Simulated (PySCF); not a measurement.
**Excited-state calculation of C₄F₃N**

C₄F₃N (4,4,4-trifluoro-2-butynenitrile), computed with TDDFT PBE0/pcJ-1, vertical, gas phase, core orbitals frozen in the response (PySCF 2.14.0).

The geometry comes from this level: GFN2-xTB. It belongs to a series of runs on one base structure; here: PBE0/pcJ-1; 1 states.

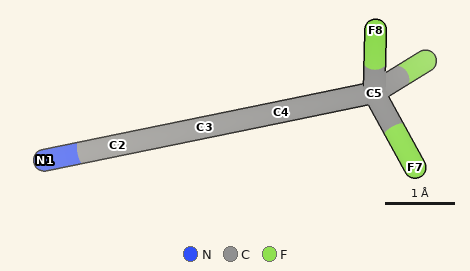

Fig. 1: The input geometry (stick view, seen at a tilt; atoms are numbered from 1 in the order of the input).

Results in brief

| quantity | value |
| --- | --- |
| outcome | converged |
| total energy | −506.086230 hartree |
| HOMO | −9.80 eV |
| LUMO | −2.51 eV |
| dipole moment | 1.22 D |
| mean polarisability | 46.31 a.u. |
| lowest excitation | 5.17 eV |
| hardware | 1 CPU thread, shared host |
| wall time | 13 s |
| peak memory | 0.87 GiB |

Notes

Settings chosen away from the usual ones: PBE0/pcJ-1; 1 states.

Input
```
{"job": {"kind": "uv", "xc": "PBE0", "basis": "pcJ-1", "nstates": 1, "ntriplets": 0, "tda": false}, "charge": 0, "multiplicity": 1}
N      3.684446     0.093221     0.312368
C      2.542221     0.064468     0.220493
C      1.180078     0.030740     0.110150
C     -0.021123    -0.000593     0.012840
C     -1.475339    -0.035712    -0.102353
F     -1.945400    -1.287542    -0.034856
F     -1.891697     0.482473    -1.264566
F     -2.064130     0.662356     0.876840
```

The first line tells a small driver script what to run in PySCF; the rest is the geometry in Å.

Launched with:
```bash
OMP_NUM_THREADS=1 python <driver script> task.json out
```

What the program printed
```
coarse grid: 8664 points
cycle   1  E = -505.8525249434  dE =  1.507e+00  |g| = 9.766e-01  |ddm| = 3.279e+00
cycle   2  E = -505.5044666059  dE =  3.481e-01  |g| = 1.699e+00  |ddm| = 1.575e+00
cycle   3  E = -505.9967165316  dE = -4.922e-01  |g| = 3.332e-01  |ddm| = 1.108e+00
cycle   4  E = -506.0207348080  dE = -2.402e-02  |g| = 1.001e-01  |ddm| = 2.717e-01
cycle   5  E = -506.0229837193  dE = -2.249e-03  |g| = 2.103e-02  |ddm| = 7.895e-02
cycle   6  E = -506.0230581431  dE = -7.442e-05  |g| = 3.673e-03  |ddm| = 1.636e-02
cycle   7  E = -506.0230588562  dE = -7.131e-07  |g| = 3.157e-03  |ddm| = 3.982e-03
final grid: 90640 points
cycle   8  E = -506.0862097982  dE = -1.473e-04  |g| = 1.008e-02  |ddm| = 2.331e-02
cycle   9  E = -506.0861293607  dE =  8.044e-05  |g| = 2.173e-02  |ddm| = 1.830e-02
cycle  10  E = -506.0862292802  dE = -9.992e-05  |g| = 2.204e-03  |ddm| = 1.276e-02
cycle  11  E = -506.0862302136  dE = -9.335e-07  |g| = 7.204e-04  |ddm| = 1.626e-03
cycle  12  E = -506.0862302822  dE = -6.857e-08  |g| = 2.407e-04  |ddm| = 5.100e-04
cycle  13  E = -506.0862302892  dE = -7.041e-09  |g| = 1.522e-04  |ddm| = 2.468e-04
cycle  14  E = -506.0862302949  dE = -5.650e-09  |g| = 8.679e-06  |ddm| = 1.009e-04
cycle  15  E = -506.0862302949  dE = -1.148e-11  |g| = 4.724e-06  |ddm| = 8.189e-06
```

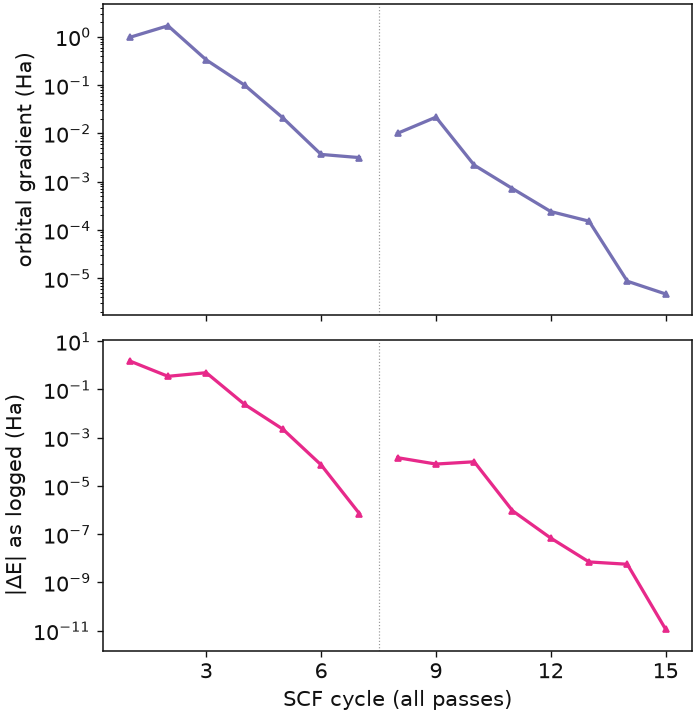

Fig. 2: Convergence of the self-consistent field: orbital gradient and size of the energy change against the SCF cycle. The dotted line marks the change from a coarse to the final integration grid. The first 7 cycles use a coarse grid, the final grid takes over at cycle 8, and the field converges after 15 cycles in all.

```
converged SCF energy = -506.0862302949

Static polarisability (au): isotropic 46.309, principal 25.843 25.844 87.241

Singlet excitations
state   eV       nm        f      main configurations
  1   5.1665    240.0   0.00000   H->L 0.41, H-1->L+1 0.41, H->L+1 0.09
```

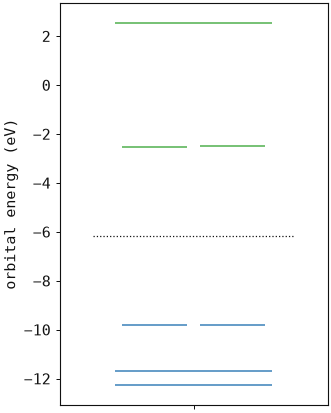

Fig. 3: Orbital energies near the frontier; the dotted line parts filled from empty levels, and levels within 0.02 eV of each other stand side by side. Highest filled −9.80 eV, lowest empty −2.51 eV, 7.29 eV apart.

Hardware: one thread of Arm Neoverse V2. The machine was shared with other jobs.
